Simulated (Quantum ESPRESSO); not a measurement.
# Voltage at the next charge: K(110), 4 layers, one monolayer of S on longbridge sites, sunk into the top layer against an electrode

**Set-up.** Quantum ESPRESSO 7.5, PBE, GBRV ultrasoft; ESM with bc3, a metal electrode 7.58 Å above the top atoms; cell area 19.341 Å²; ions fixed. V is the potential energy of an electron at the electrode over the slab's Fermi level, divided by e, so that it equals the work function at zero charge; positive charge removes electrons.

```tsv
charge (e a cell)	V (V)
0	2.613
0.029	4.498
0.058	6.416
```

One more run was made and is withheld. What is V at a charge of 0.116 e, and what capacitance do the rows imply?

**Worked estimate.** The last two rows give dV/dq = (6.416 − 4.498)/(0.058 − 0.029) = 66.1 V/e, so C = 1602/(19.341 × 66.1) = 1.25 µF/cm², an effective gap of 8.854/1.25 = 7.07 Å. At constant C, V = 6.416 + 66.1 × 0.058 = 10.25 V.

**The withheld run.** V = 10.322 V; the estimate misses by −0.07 V, 1.8 % of the step. Over the three intervals C goes 1.27, 1.25 and 1.23 µF/cm²: it falls as electrons leave, the surface charge drawing back towards the atoms.

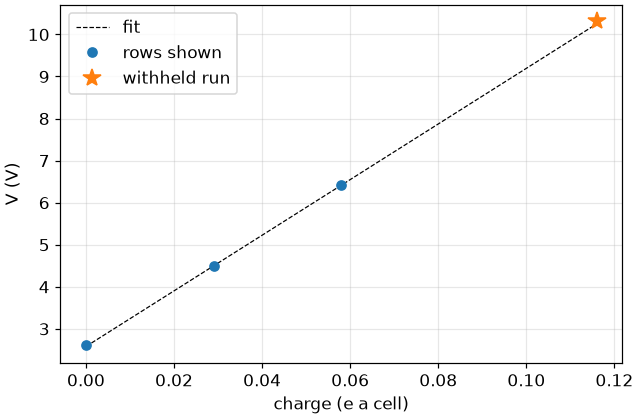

The rows shown, the fit and the withheld run.

**Limits.** Vacuum fills the gap; a dielectric or electrolyte would change C. The slab is thin.

Measured cost of this study's runs, whether or not they are used above (Quantum ESPRESSO's pw.x, SCF, PBE, K4S, 5 atoms, k-mesh 6×6×1, cutoff 40 Ry): 4 runs, 4.7 to 5.9 min each, on 4 MPI ranks of Intel Xeon Platinum 8259CL at 2.50GHz (Skylake/Cascade Lake), shared host.

[Logs are printed without paths, hosts, clocks, repeated set-up lines and the standing remarks that a program may print on its own settings, such as how far it seeks lower states.]
